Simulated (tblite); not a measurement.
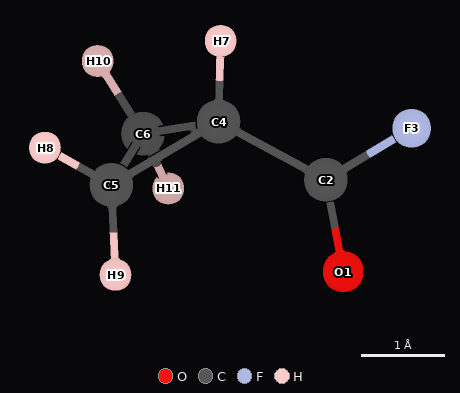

Starting structure of C4H5FO. Style: ball-and-stick. Shown at a tilt.

Level of theory: GFN2-xTB geometry optimisation, gas phase (tblite 0.8.0).

```xyz
11

O     2.0053   -0.3299   -0.8956
C     1.5649   -0.0139    0.1981
F     2.4652    0.1935    1.1911
C     0.1311    0.1393    0.5172
C    -0.9006   -0.7673   -0.1088
C    -0.8369    0.6855   -0.4991
H    -0.0466    0.4139    1.5552
H    -1.7291   -1.0906    0.4941
H    -0.5633   -1.4975   -0.8480
H    -1.6261    1.3403   -0.1440
H    -0.4584    0.9294   -1.4861
```

> Where does the relaxation end?

The atom that moves furthest after the best rigid fit is F3 (0.097 Å). By element the largest moves are F 0.097 Å, C 0.077 Å, H 0.050 Å, O 0.029 Å. Some distances before and after: O1–C2 1.221 → 1.182 Å, C5–C6 1.506 → 1.481 Å, C2–C4 1.477 → 1.461 Å, C2–F3 1.356 → 1.372 Å. Bond angles that change, for instance: F3–C2–C4 118.1° → 110.8°, O1–C2–C4 124.8° → 130.2°, C2–C4–C5 120.8° → 117.2°. Over 23 geometry steps the energy falls by 14.5 kJ/mol.

Step by step:

```tsv
step	E − E(0), kJ/mol
0	0.00
1	-1.29
2	-9.75
3	-10.86
4	-13.08
5	-13.56
6	-14.11
7	-14.26
8	-14.37
9	-14.42
10	-14.45
11	-14.45
12	-14.46
13	-14.47
14	-14.48
15	-14.49
16	-14.49
17	-14.50
18	-14.50
19	-14.51
20	-14.51
21	-14.52
22	-14.52
23	-14.52
```

Final geometry:

```xyz
11

O     1.9824   -0.3283   -0.9126
C     1.5231   -0.0326    0.1361
F     2.3685    0.2031    1.1902
C     0.1295    0.1385    0.5414
C    -0.8990   -0.7564   -0.1202
C    -0.8342    0.6742   -0.4982
H    -0.0099    0.4184    1.5764
H    -1.7127   -1.1045    0.4966
H    -0.5248   -1.4843   -0.8237
H    -1.6014    1.3483   -0.1513
H    -0.4159    0.9263   -1.4606
```

The end point in the same view:

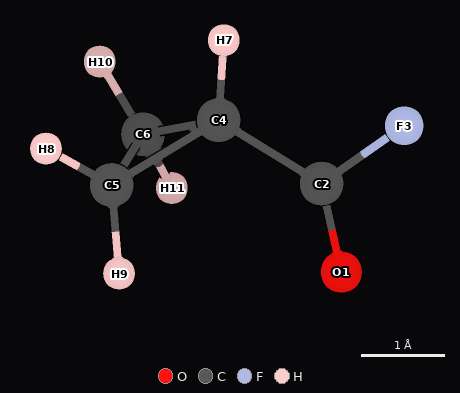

Timing: the GFN2-xTB geometry optimisation behind this (11 atoms in its input) took 0.06 s on one thread of Intel Xeon 6975P-C, with a peak memory of 0.18 GiB. The host was shared with other jobs, which can slow a run.
